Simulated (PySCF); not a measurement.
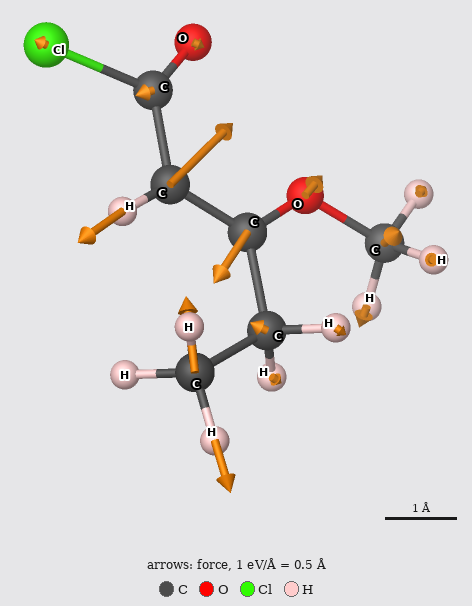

Starting geometry of C6H9ClO2 with the computed forces as orange arrows. The picture is a ball-and-stick view, seen at a tilt.

The start comes from GFN2-xTB. Its atoms were then displaced at random by about 0.01 Å.

Computed with PBE0-D3(BJ)/def2-SVP geometry optimisation, gas phase (PySCF 2.14.0, density-fitted response routines). 

Q: Is this structure relaxed? If not, where do the atoms go?

A: It isn't relaxed: the largest force vector, on a C atom, is 3.24 eV/Å. The final displacements follow the starting forces only in part (cosine between the two patterns 0.40). The Cl atom moves most after the best rigid fit: 0.069 Å. By element the largest moves are Cl 0.069 Å, H 0.060 Å, C 0.055 Å, O 0.054 Å. Near-neighbour distances that change, for instance: C–H 1.035 → 1.086 Å, C–H 1.055 → 1.099 Å, C–O 1.301 → 1.330 Å, C–H 1.080 → 1.102 Å. Among the angles between lasting bonds that change: C–C–C 119.1° → 123.8°, C–C–H 123.4° → 119.1°, H–C–H 108.5° → 105.0°. After 8 geometry steps the energy has fallen by 0.186 eV. The run took 2 min on 1 thread of Arm Neoverse V2 (shared host).
